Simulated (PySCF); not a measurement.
# C$_{3}$H$_{13}$NSi$_{2}$ (SMILES NC[SiH2]CC[SiH3]): what the fields show

```xyz
19

N    -2.5593    1.0501    0.0071
C    -2.2669   -0.1597    0.7783
Si   -1.0854   -1.4076   -0.0761
C     0.5443   -0.5206   -0.5156
C     1.2629    0.0648    0.7026
Si    2.8872    0.9402    0.2408
H    -2.9856    0.7997   -0.8791
H    -1.6972    1.5429   -0.2033
H    -1.8594    0.1673    1.7384
H    -3.2248   -0.6356    1.0001
H    -1.7200   -1.8699   -1.3191
H    -0.8282   -2.5347    0.8250
H     0.3558    0.2779   -1.2380
H     1.2109   -1.2238   -1.0183
H     1.4648   -0.7356    1.4175
H     0.5992    0.7662    1.2126
H     2.5978    2.0218   -0.7055
H     3.5061    1.4920    1.4471
H     3.7880   -0.0263   -0.3918
```

Geometry: GFN2-xTB.

All numbers below come from PBE0/pcSseg-1, SCF density, gas phase, non-relativistic (PySCF).

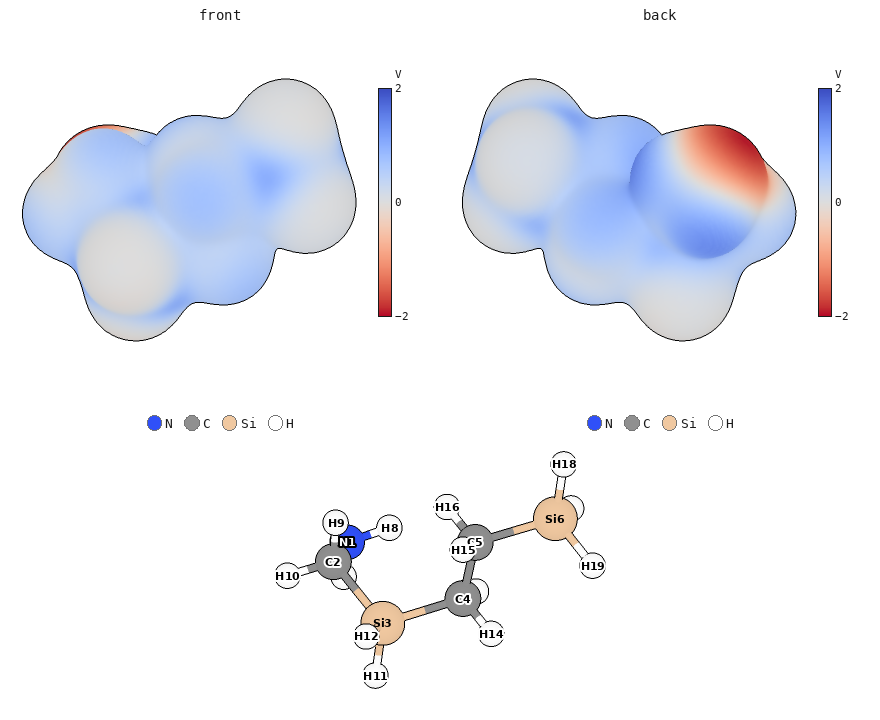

Figure 1. The electrostatic potential painted on the density surface at 0.002 e/bohr³, seen from the front and from behind; the colour scale runs from red (negative) to blue (positive). The bare structure is drawn below in the same view.

> Where is the surface potential most negative and most positive?

The most negative region (about −1.9 V) lies over N1, the most positive (about +1.4 V) over H7 and H8. N1 is a likely acceptor of a hydrogen bond.

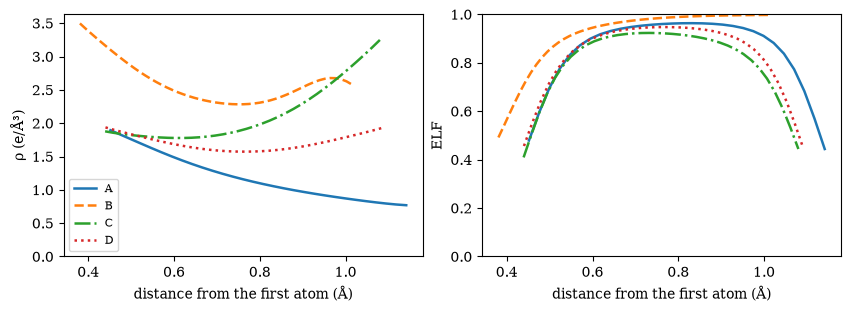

Figure 2. Electron density and ELF along straight lines between neighbouring atoms. The curves leave out the atomic cores.

> Which curve belongs to which contact (C–C, C–N, C–Si and N–H)? The first atom named is at distance zero.

Curve A: C–Si (1.90 Å): ρ at the midpoint is about 0.92 e/Å³; the ELF peaks at about 0.95 between the atoms (a shared electron pair). Curve B: N–H (1.01 Å): ρ is about 2.8 e/Å³ halfway; the ELF climbs to about 1 towards the hydrogen, as it does in any bond to H; a covalent bond by its length. Curve C: C–N (1.46 Å): the density is about 1.9 e/Å³ at the midpoint; the ELF peaks at about 0.90 between the atoms; a covalent bond. Curve D: C–C (1.53 Å): ρ is about 1.6 e/Å³ halfway; the ELF peaks at about 0.95 between the atoms, as expected for localised, covalent bonding.

Run time: the PBE0/pcSseg-1 NMR shielding run behind this (19 atoms in its input) needed 42 s on one thread of Arm Neoverse V1, with a peak memory of 0.82 GiB. The host was shared with other jobs, which can slow a run.
